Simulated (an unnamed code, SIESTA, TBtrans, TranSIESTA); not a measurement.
# 5 layers of CaO(001) between Ta(100) leads (relaxed at zero bias, lead layers held): electron transport, part 4 of 6

Which level of theory is enough for the transmission of 5 layers of CaO(001) between Ta(100) leads (relaxed at zero bias, lead layers held)? The current runs along the third cell vector; the first and last atoms are layers of the leads.

SIESTA 5.4.2, the unnamed code, TranSIESTA 5.4.2 and TBtrans 5.4.2; PBE, numerical atomic orbitals (DZP), PseudoDojo norm-conserving files converted to PSML; other levels are named step by step (the session's first sound run).

So far. Step 4 (The electrode): SIESTA lists orbital radii in bohr. The longest on the lead's atoms, 6.78 bohr, is 3.59 Å, so two such orbitals overlap up to 7.17 Å; the nearest atoms of layers two apart are 8.63 Å apart. The projectors of the pseudopotentials let the Hamiltonian reach a little farther than the overlap. Step 5 (The junction at zero bias, case PBE, DZP): The open region is not held to a fixed charge; it ends 6.7e-4 electron over neutrality, which is small.

### Step 6. T(E) at 0 V, case PBE, DZP

This step: PBE, numerical atomic orbitals (DZP), PseudoDojo norm-conserving files converted to PSML; open system by non-equilibrium Green functions (TBtrans 5.4.2).

T(E) comes from the Green function of the saved Hamiltonian with both leads attached, energy by energy.

File TBT.fdf:

```
TS.Voltage 0 eV
%block TBT.k
  16 0 0 0.0
  0 16 0 0.0
  0 0 1 0.0
%endblock TBT.k
%block TBT.Contour.line
  from -1.02 eV to 1.02 eV
  delta 0.04 eV
  method mid-rule
%endblock TBT.Contour.line
TBT.T.Bulk true
TBT.DOS.Gf true
TBT.T.Eig 0
TBT.Elecs.Eta 0.0001 eV
%include DEV.fdf
```

The run is started by

```bash
$ OMP_NUM_THREADS=1 mpirun -n 4 tbtrans TBT.fdf > dzp.tbt0.out
```

Log:

```text
[set-up: chosen lines alone; mixer, timer, moment and ruler lines and repeats of a warning are left out throughout]
                           *  WELCOME TO TBtrans  *
reinit: Reading from file TBT.fdf
reinit: System Label: DEV
tbt: Number of transport k-points = 130
tbt: Electronic temperature (reference)             =  300.0000 K
tbt: No applied bias
tbt:           >> Electrodes <<
tbt: >> Left
tbt:   Chemical shift                               =    0.000000 eV
tbt:   Electronic temperature                       =  300.000000 K
tbt:   Electrode self-energy imaginary Eta          =  0.1000E-03 eV
tbt: >> Right
tbt:   Chemical shift                               =    0.000000 eV
tbt:   Electronic temperature                       =  300.000000 K
tbt:   Electrode self-energy imaginary Eta          =  0.1000E-03 eV
ts:              >> TBtrans contour <<
 Left principal cell is perfect!
 Right principal cell is perfect!
Region (15): [A]-device
  [ 5 -- 19 ]
  [ 1 -- 4 ]
  [ 20 -- 23 ]
  [ 16 -- 19 ]
Region (4): [TRI] device region
tbt: Estimated file size of DEV.TBT.nc: 9.115 MB
[...]
Currents (ensure entire Fermi function window):
Left -> Right, V [V] / I [A]:  0.00000     V /  0.00000     A
Left -> Right, V [V] / P [W]:  0.00000     V /  0.00000     W
```

Numbers from this step:

```yaml
transmission_at_the_fermi_level: 3.72e-5
open_channels_of_the_lead: 2.557
conductance: 2.53e-5 G₀
conductance_per_area: 1.78e10 S/m²
```

One spin. The transmission by energy, zero at the Fermi level:

| energy (eV) | transmission |
| --- | --- |
| -1.000 | 9.8e-6 |
| -0.880 | 1.0e-5 |
| -0.760 | 7.6e-6 |
| -0.640 | 9.7e-6 |
| -0.520 | 2.1e-5 |
| -0.400 | 8.8e-6 |
| -0.280 | 1.2e-5 |
| -0.160 | 1.1e-5 |
| -0.040 | 1.7e-5 |
| 0.000 | 3.7e-5 |
| 0.040 | 2.3e-5 |
| 0.160 | 3.5e-5 |
| 0.280 | 8.5e-5 |
| 0.400 | 1.7e-4 |
| 0.520 | 0.00560 |
| 0.560 | 0.0106 |
| 0.640 | 0.00209 |
| 0.680 | 0.0151 |
| 0.760 | 1.7e-4 |
| 0.880 | 2.9e-4 |
| 1.000 | 0.0296 |

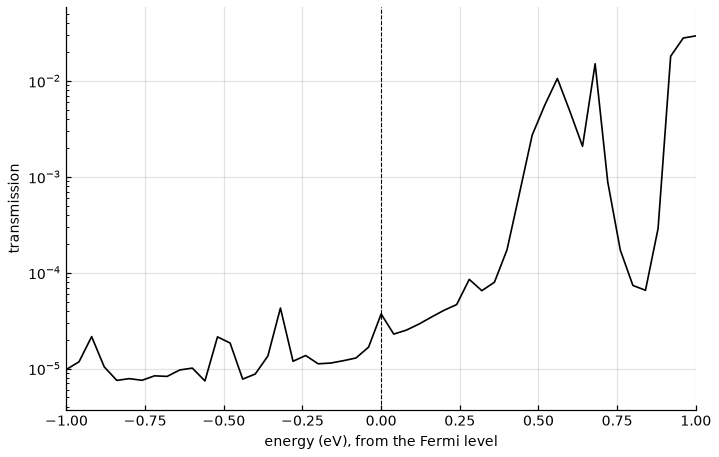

Transmission against energy.

At the mean Fermi level; k in fractions of b1, b2. Transmission by k, the first 40 of 130 rows:

| k1 | k2 | weight | t |
| --- | --- | --- | --- |
| -0.4375 | 0 | 0.007812 | 5.37e-7 |
| -0.375 | 0 | 0.007812 | 4.54e-7 |
| -0.3125 | 0 | 0.007812 | 2.20e-6 |
| -0.25 | 0 | 0.007812 | 1.27e-6 |
| -0.1875 | 0 | 0.007812 | 1.72e-4 |
| -0.125 | 0 | 0.007812 | 1.58e-4 |
| -0.0625 | 0 | 0.007812 | 2.02e-6 |
| 0 | 0 | 0.003906 | 1.13e-13 |
| 0.5 | 0 | 0.003906 | 6.09e-7 |
| -0.4375 | 0.0625 | 0.007812 | 5.70e-7 |
| -0.375 | 0.0625 | 0.007812 | 6.09e-7 |
| -0.3125 | 0.0625 | 0.007812 | 3.19e-6 |
| -0.25 | 0.0625 | 0.007812 | 7.78e-7 |
| -0.1875 | 0.0625 | 0.007812 | 2.45e-5 |
| -0.125 | 0.0625 | 0.007812 | 7.81e-4 |
| -0.0625 | 0.0625 | 0.007812 | 1.32e-10 |
| 0 | 0.0625 | 0.007812 | 2.02e-6 |
| 0.0625 | 0.0625 | 0.007812 | 1.32e-10 |
| 0.125 | 0.0625 | 0.007812 | 7.81e-4 |
| 0.1875 | 0.0625 | 0.007812 | 2.45e-5 |
| 0.25 | 0.0625 | 0.007812 | 7.78e-7 |
| 0.3125 | 0.0625 | 0.007812 | 3.19e-6 |
| 0.375 | 0.0625 | 0.007812 | 6.09e-7 |
| 0.4375 | 0.0625 | 0.007812 | 5.70e-7 |
| 0.5 | 0.0625 | 0.007812 | 4.91e-7 |
| -0.4375 | 0.125 | 0.007812 | 1.61e-6 |
| -0.375 | 0.125 | 0.007812 | 1.43e-6 |
| -0.3125 | 0.125 | 0.007812 | 2.12e-8 |
| -0.25 | 0.125 | 0.007812 | 1.80e-7 |
| -0.1875 | 0.125 | 0.007812 | 1.08e-5 |
| -0.125 | 0.125 | 0.007812 | 4.97e-5 |
| -0.0625 | 0.125 | 0.007812 | 7.81e-4 |
| 0 | 0.125 | 0.007812 | 1.58e-4 |
| 0.0625 | 0.125 | 0.007812 | 7.81e-4 |
| 0.125 | 0.125 | 0.007812 | 4.97e-5 |
| 0.1875 | 0.125 | 0.007812 | 1.08e-5 |
| 0.25 | 0.125 | 0.007812 | 1.80e-7 |
| 0.3125 | 0.125 | 0.007812 | 2.12e-8 |
| 0.375 | 0.125 | 0.007812 | 1.43e-6 |
| 0.4375 | 0.125 | 0.007812 | 1.61e-6 |

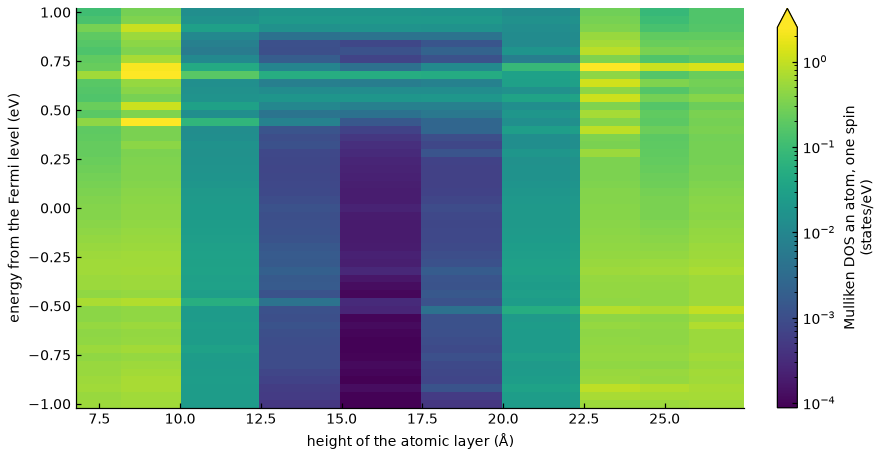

Mulliken DOS an atom, one spin over height of the atomic layer and energy from the Fermi level.

One spin. Open channels of the lead against energy, zero at the Fermi level:

| energy (eV) | open channels of the lead |
| --- | --- |
| -1.000 | 2.18 |
| -0.880 | 2.10 |
| -0.760 | 2.28 |
| -0.640 | 2.24 |
| -0.520 | 2.38 |
| -0.400 | 2.73 |
| -0.280 | 3.20 |
| -0.160 | 2.81 |
| -0.040 | 2.57 |
| 0.000 | 2.56 |
| 0.040 | 2.56 |
| 0.160 | 2.10 |
| 0.280 | 1.96 |
| 0.400 | 1.93 |
| 0.520 | 1.62 |
| 0.640 | 1.31 |
| 0.760 | 0.992 |
| 0.880 | 0.992 |
| 1.000 | 0.898 |

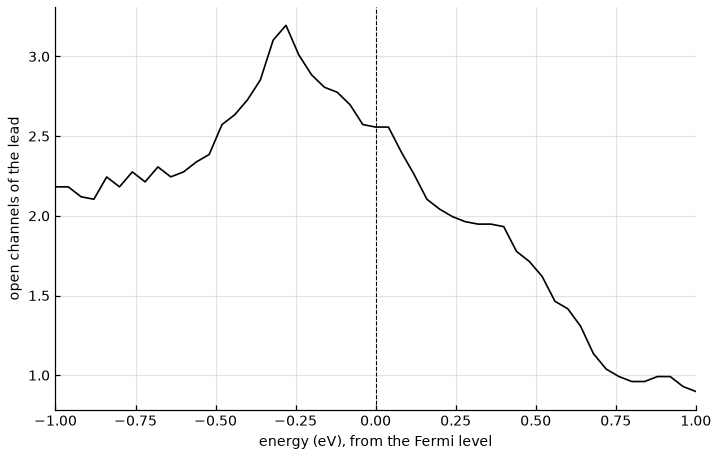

Open channels of the lead, plotted against energy.

The density of states, device has structure finer than the step of the table below, so its rows give means over 0.1 eV, whole bins alone (the curve runs from -1 to 1 eV). Peaks (eV: height): -0.92: 3.69, -0.52: 3.50, 0.44: 4.31, 0.68: 9.45.

One spin; device region. Density of states, device against energy, zero at the Fermi level; means over each step:

| energy (eV) | density of states, device (states/eV) |
| --- | --- |
| -0.9 | 3.22 |
| -0.8 | 2.70 |
| -0.7 | 2.59 |
| -0.6 | 2.64 |
| -0.5 | 3.06 |
| -0.4 | 2.74 |
| -0.3 | 2.96 |
| -0.2 | 2.61 |
| -0.1 | 2.23 |
| 0.0 | 2.02 |
| 0.1 | 1.79 |
| 0.2 | 1.58 |
| 0.3 | 1.55 |
| 0.4 | 2.43 |
| 0.5 | 2.43 |
| 0.6 | 2.49 |
| 0.7 | 7.23 |
| 0.8 | 2.20 |
| 0.9 | 1.81 |

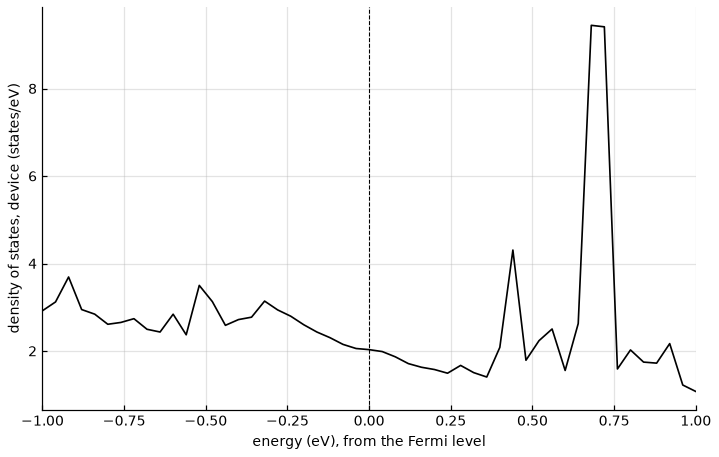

Density of states, device against energy.

The conductance is 2.5e-5 G0. That is a thermal mean; T at the Fermi level itself gives 3.7e-5 G0, and T(E) is not smooth near it. By hand: With G0 = 2e²/h = 77.48 µS, G = 2.5e-5 × 77.48 µS = 0.00196 µS, a resistance of 511 MΩ a cell. Per area that is a resistance of 56.3 Ω µm². The largest transmission lies at k = (-0.12, 0.06), 7.8e-4.

### Step 7. Self-consistent junction, 0 V, case basis TZP

This step: PBE, numerical atomic orbitals (TZP), PseudoDojo norm-conserving files converted to PSML; open system by non-equilibrium Green functions (TranSIESTA 5.4.2).

Changed here: basis TZP. A smaller basis is cheaper as a rule and a larger one more complete; the conductance shows what that is worth. The electrode was run again at this level first.

File DEV.fdf:

```
SystemLabel DEV
NumberOfAtoms 23
NumberOfSpecies 3
%block ChemicalSpeciesLabel
  1 73 Ta
  2 8 O
  3 20 Ca
%endblock ChemicalSpeciesLabel
LatticeConstant 1.0 Ang
%block LatticeVectors
  3.320000 0.000000 0.000000
  0.000000 3.320000 0.000000
  0.000000 0.000000 34.080000
%endblock LatticeVectors
AtomicCoordinatesFormat Ang
%block AtomicCoordinatesAndAtomicSpecies
  0.000000 0.000000 0.830000 1
  1.660000 1.660000 2.490000 1
  0.000000 0.000000 4.150000 1
  1.660000 1.660000 5.810000 1
  0.000000 -0.000000 7.484568 1
  1.660000 1.660000 8.871327 1
  1.660000 1.660000 11.204460 2
  0.000000 0.000000 11.148776 3
  0.000000 0.000000 13.694876 2
  1.660000 1.660000 13.698625 3
  1.660000 1.660000 16.207404 2
  0.000000 0.000000 16.208378 3
  0.000000 -0.000000 18.719322 2
  1.660000 1.660000 18.714918 3
  1.660000 1.660000 21.199784 2
  -0.000000 0.000000 21.256891 3
  1.660000 1.660000 23.535647 1
  0.000000 -0.000000 24.924053 1
  1.660000 1.660000 26.611900 1
  0.000000 0.000000 28.270000 1
  1.660000 1.660000 29.930000 1
  0.000000 0.000000 31.590000 1
  1.660000 1.660000 33.250000 1
%endblock AtomicCoordinatesAndAtomicSpecies
XC.Functional GGA
XC.Authors PBE
PAO.BasisSize TZP
PAO.EnergyShift 0.01 Ry
PAO.SplitNorm 0.15
Mesh.Cutoff 300 Ry
ElectronicTemperature 300 K
Spin non-polarized
MaxSCFIterations 200
SCF.MustConverge true
SCF.DM.Tolerance 0.002
SCF.H.Tolerance 0.03 eV
TS.SCF.DM.Tolerance 0.0001
TS.SCF.H.Tolerance 2.205e-04 Ry
SCF.Mixer.Method Pulay
SCF.Mixer.Weight 0.05
SCF.Mixer.History 10
WriteMullikenPop 1
%block kgrid.MonkhorstPack
  8 0 0 0.0
  0 8 0 0.0
  0 0 2 0.0
%endblock kgrid.MonkhorstPack
%block TS.Elecs
  Left
  Right
%endblock TS.Elecs
%block TS.Elec.Left
  HS ELEC.TSHS
  DM-init bulk
  chemical-potential Left
  semi-inf-direction -A3
  electrode-position 1
  bulk true
  Eta 0.0001 eV
  Out-of-core true
  tbt.Out-of-core false
%endblock TS.Elec.Left
%block TS.Elec.Right
  HS ELEC.TSHS
  DM-init bulk
  chemical-potential Right
  semi-inf-direction +A3
  electrode-position end -1
  bulk true
  Eta 0.0001 eV
  Out-of-core true
  tbt.Out-of-core false
%endblock TS.Elec.Right
%block TS.ChemPots
  Left
  Right
%endblock TS.ChemPots
%block TS.ChemPot.Left
  mu V/2
  contour.eq
    begin
      C-Left
      T-Left
    end
%endblock TS.ChemPot.Left
%block TS.Contour.C-Left
  part circle
  from -90.0 eV + V/2 to -10 kT + V/2
  points 40
  method g-legendre
%endblock TS.Contour.C-Left
%block TS.Contour.T-Left
  part tail
  from prev to inf
  points 10
  method g-fermi
%endblock TS.Contour.T-Left
%block TS.ChemPot.Right
  mu -V/2
  contour.eq
    begin
      C-Right
      T-Right
    end
%endblock TS.ChemPot.Right
%block TS.Contour.C-Right
  part circle
  from -90.0 eV - V/2 to -10 kT - V/2
  points 40
  method g-legendre
%endblock TS.Contour.C-Right
%block TS.Contour.T-Right
  part tail
  from prev to inf
  points 10
  method g-fermi
%endblock TS.Contour.T-Right
TS.Elecs.Neglect.Principal true
TS.Contours.Eq.Pole 2.5 eV
%block TS.Contours.nEq
  neq
%endblock TS.Contours.nEq
%block TS.Contour.nEq.neq
  part line
  from -|V|/2 - 5 kT to |V|/2 + 5 kT
  delta 0.02 eV
  method mid-rule
%endblock TS.Contour.nEq.neq
Diag.ParallelOverK true
SaveElectrostaticPotential true
DM.UseSaveDM true
SolutionMethod transiesta
TS.Voltage 0 eV
TS.SCF.dQ.Converge false
TS.Contours.nEq.Eta 0.005 eV
```

The run is started by

```bash
$ OMP_NUM_THREADS=1 mpirun -n 4 siesta DEV.fdf > tzp.scf0.out
```

Log:

```text
[...]
initatomlists: Number of atoms, orbitals, and projectors:     23   460   571
siesta: k-grid: Number of k-points = 77
ts: Voltage                                         =    0.0000 Volts
Attempting to read DM, EDM from TSDE file... Failed...
Attempting to read DM from file... Failed...
InitMesh: MESH = 36 x 36 x 360 = 466560
[...]
iscf     Eharris(eV)        E_KS(eV)     FreeEng(eV)     dDmax    Ef(eV) dHmax(eV)
[...]
ts-scf:   35   -35242.860501   -35242.862063   -35242.862063  0.000059 -3.673769  0.008540
[...]
ts-scf:   37   -35242.854530   -35242.859388   -35242.859388  0.000338 -3.673769  0.002955
ts-q:   143.352    49.925     1.626    49.925     2.099  0.204E-02
ts-scf:   38   -35242.856317   -35242.857851   -35242.857851  0.000031 -3.673769  0.002556
[...]
SCF Convergence by DM+H criterion
max |DM_out - DM_in|         :     0.0000307763
max |H_out - H_in|      (eV) :     0.0025557788
     Q(TS) - Q(dev)          :     0.0020449195
SCF cycle converged after 38 iterations
Total charge                  [Q]  :    249.00204
Excess charge                [dQ]  :  2.04492E-03
siesta:         Total =  -30541.404918
siesta:         Fermi =      -3.673769
Job completed
```

The potential energy less E_F, planar mean oscillates, so the rows of the table below give means over windows of 2.5 Å about each position, cut where the curve ends. Its first 14 maxima inside the range that stand out by 2 % of the span (Å: eV): 1.7: -6.98, 3.3: -6.89, 5.0: -6.97, 6.6: -6.71, 8.1: -11.9, 10.0: -2.46, 12.4: -2.10, 15.0: -2.28, 17.4: -2.31, 20.0: -2.11, 22.4: -2.50, 24.2: -11.9, 25.8: -6.82, 27.4: -7.21. Its first 14 minima: 0.8: -20.0, 2.5: -20.2, 4.2: -20.3, 5.8: -20.5, 7.5: -20.4, 8.9: -20.9, 11.2: -23.6, 13.7: -23.7, 16.3: -23.3, 18.7: -23.7, 21.3: -23.2, 23.6: -21.0, 24.9: -20.7, 26.6: -20.4.

Electrostatic, planar mean. Potential energy less E_F, planar mean against z; means over each step:

| z (Å) | potential energy less E_F, planar mean (eV) |
| --- | --- |
| 0.0 | -14.7 |
| 2.5 | -12.0 |
| 5.0 | -14.8 |
| 7.5 | -13.9 |
| 10.0 | -11.2 |
| 12.5 | -9.57 |
| 15.0 | -9.82 |
| 17.5 | -9.88 |
| 20.0 | -9.61 |
| 22.5 | -11.1 |
| 25.0 | -13.7 |
| 27.5 | -14.7 |
| 30.0 | -12.1 |
| 32.5 | -14.7 |

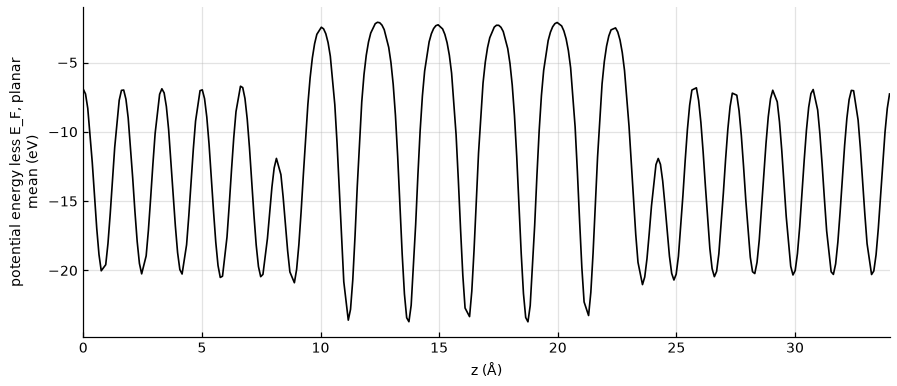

Potential energy less E_F, planar mean against z.

The open region is not held to a fixed charge; it ends 0.0020 electron over neutrality, which is small.

### Step 8. Transmission at zero bias, case basis TZP

This step: PBE, numerical atomic orbitals (TZP), PseudoDojo norm-conserving files converted to PSML; open system by non-equilibrium Green functions (TBtrans 5.4.2).

TBT.fdf is that of step 6.

The run is started by

```bash
$ OMP_NUM_THREADS=1 mpirun -n 4 tbtrans TBT.fdf > tzp.tbt0.out
```

Log:

```text
[set-up: chosen lines alone; mixer, timer, moment and ruler lines and repeats of a warning are left out throughout]
                           *  WELCOME TO TBtrans  *
reinit: Reading from file TBT.fdf
reinit: System Label: DEV
tbt: Number of transport k-points = 130
tbt: Electronic temperature (reference)             =  300.0000 K
tbt: No applied bias
tbt:           >> Electrodes <<
tbt: >> Left
tbt:   Chemical shift                               =    0.000000 eV
tbt:   Electronic temperature                       =  300.000000 K
[...]
tbt:   Chemical shift                               =    0.000000 eV
tbt:   Electronic temperature                       =  300.000000 K
tbt:   Electrode self-energy imaginary Eta          =  0.1000E-03 eV
ts:              >> TBtrans contour <<
 Left principal cell is perfect!
 Right principal cell is perfect!
Region (15): [A]-device
  [ 5 -- 19 ]
  [ 1 -- 4 ]
  [ 20 -- 23 ]
  [ 16 -- 19 ]
Region (3): [TRI] device region
tbt: Estimated file size of DEV.TBT.nc: 11.720 MB
[...]
Currents (ensure entire Fermi function window):
Left -> Right, V [V] / I [A]:  0.00000     V /  0.00000     A
Left -> Right, V [V] / P [W]:  0.00000     V /  0.00000     W
```

One spin. Table of transmission by energy, zero at the Fermi level:

| energy (eV) | transmission |
| --- | --- |
| -1.000 | 8.7e-6 |
| -0.880 | 1.0e-5 |
| -0.760 | 1.1e-5 |
| -0.640 | 1.7e-5 |
| -0.520 | 7.0e-5 |
| -0.400 | 1.3e-5 |
| -0.280 | 2.3e-5 |
| -0.160 | 1.6e-5 |
| -0.040 | 2.2e-5 |
| 0.000 | 4.4e-5 |
| 0.040 | 2.8e-5 |
| 0.160 | 4.1e-5 |
| 0.280 | 8.7e-5 |
| 0.400 | 2.2e-4 |
| 0.520 | 0.00562 |
| 0.560 | 0.00976 |
| 0.640 | 0.00203 |
| 0.680 | 0.0143 |
| 0.760 | 1.5e-4 |
| 0.880 | 8.6e-4 |
| 1.000 | 0.0307 |

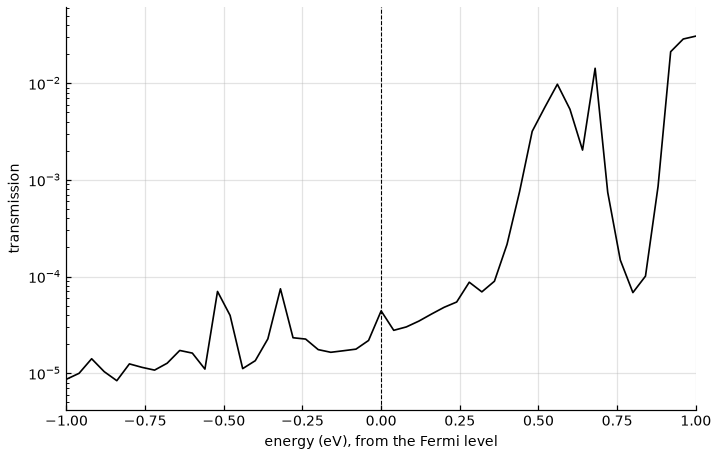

Transmission, plotted against energy.

The conductance is 3.1e-5 G0, 22 % over that of the case PBE, DZP. That is a thermal mean; T at the Fermi level itself gives 4.4e-5 G0, and T(E) is not smooth near it. Per area that is a resistance of 46.0 Ω µm².

### Step 9. The junction at zero bias, case functional LDA

This step: LDA, numerical atomic orbitals (DZP), PseudoDojo norm-conserving files converted to PSML; open system by non-equilibrium Green functions (TranSIESTA 5.4.2).

Changed here: functional LDA. The functional moves the levels of the channel against the Fermi level. The electrode was run again at this level first.

Changes to DEV.fdf since step 7:

```diff
@@ -40,5 +40,5 @@
 %endblock AtomicCoordinatesAndAtomicSpecies
-XC.Functional GGA
-XC.Authors PBE
-PAO.BasisSize TZP
+XC.Functional LDA
+XC.Authors PW92
+PAO.BasisSize DZP
 PAO.EnergyShift 0.01 Ry
```

The run is started by

```bash
$ OMP_NUM_THREADS=1 mpirun -n 4 siesta DEV.fdf > lda.scf0.out
```

Log:

```text
[...]
initatomlists: Number of atoms, orbitals, and projectors:     23   357   571
siesta: k-grid: Number of k-points = 77
ts: Voltage                                         =    0.0000 Volts
Attempting to read DM, EDM from TSDE file... Failed...
Attempting to read DM from file... Failed...
InitMesh: MESH = 36 x 36 x 360 = 466560
[...]
iscf     Eharris(eV)        E_KS(eV)     FreeEng(eV)     dDmax    Ef(eV) dHmax(eV)
[...]
ts-scf:   33   -35221.079628   -35221.071283   -35221.071283  0.000275 -3.877399  0.005672
[...]
ts-scf:   35   -35221.072591   -35221.073748   -35221.073748  0.000144 -3.877399  0.002883
ts-q:   143.452    50.025     1.528    50.025     1.997  0.197E-02
ts-scf:   36   -35221.075464   -35221.074606   -35221.074606  0.000030 -3.877399  0.001397
[...]
SCF Convergence by DM+H criterion
max |DM_out - DM_in|         :     0.0000298823
max |H_out - H_in|      (eV) :     0.0013972310
     Q(TS) - Q(dev)          :     0.0019666935
SCF cycle converged after 36 iterations
Total charge                  [Q]  :    249.00197
Excess charge                [dQ]  :  1.96669E-03
siesta:         Total =  -30553.567557
siesta:         Fermi =      -3.877399
Job completed
```

The potential energy less E_F, planar mean oscillates, so the rows of the table below give means over windows of 2.5 Å about each position, cut where the curve ends. Its first 14 maxima inside the range that stand out by 2 % of the span (Å: eV): 1.7: -6.62, 3.3: -6.54, 5.0: -6.62, 6.6: -6.30, 8.1: -11.6, 10.0: -2.12, 12.4: -1.75, 15.0: -1.92, 17.4: -1.96, 20.0: -1.77, 22.4: -2.17, 24.2: -11.6, 25.8: -6.47, 27.4: -6.85. Its first 14 minima: 0.8: -19.6, 2.5: -19.9, 4.2: -19.9, 5.8: -20.1, 7.5: -20.1, 8.9: -20.5, 11.2: -23.2, 13.7: -23.3, 16.3: -22.9, 18.7: -23.3, 21.3: -22.9, 23.6: -20.7, 24.9: -20.3, 26.6: -20.0.

Electrostatic, planar mean. Table of potential energy less E_F, planar mean by z; means over each step:

| z (Å) | potential energy less E_F, planar mean (eV) |
| --- | --- |
| 0.0 | -14.4 |
| 2.5 | -11.6 |
| 5.0 | -14.4 |
| 7.5 | -13.6 |
| 10.0 | -10.9 |
| 12.5 | -9.25 |
| 15.0 | -9.48 |
| 17.5 | -9.54 |
| 20.0 | -9.29 |
| 22.5 | -10.7 |
| 25.0 | -13.4 |
| 27.5 | -14.4 |
| 30.0 | -11.7 |
| 32.5 | -14.3 |

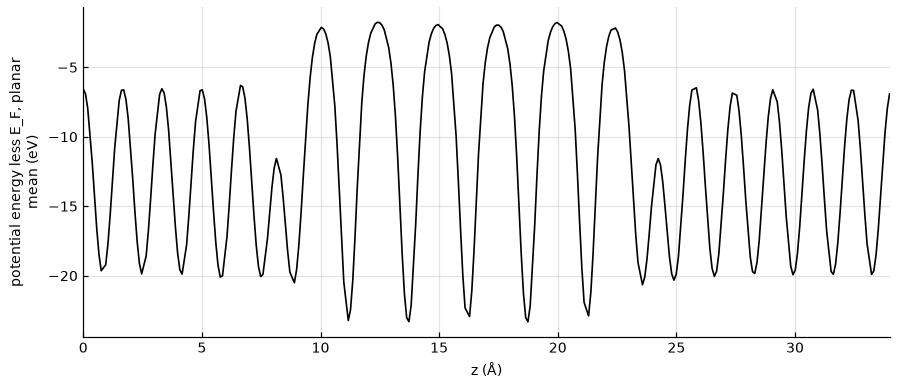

Potential energy less E_F, planar mean, plotted against z.

The open region is not held to a fixed charge; it ends 0.0020 electron over neutrality, which is small. The largest force on an atom between the electrode layers and over 3 Å from them is 1.7 eV/Å.

(Part 4 of 6 ends here.)

[Logs are printed without paths, hosts, clocks, repeated set-up lines and the standing remarks that a program may print on its own settings, such as how far it seeks lower states.]

[Hosts, paths, dates, database ids (printed as entryN), source tags and the programs' standing remarks are cut or masked in the printed files.]

[The hand estimate by Mott's formula is printed only where it lies within 25 % of the full integral.]
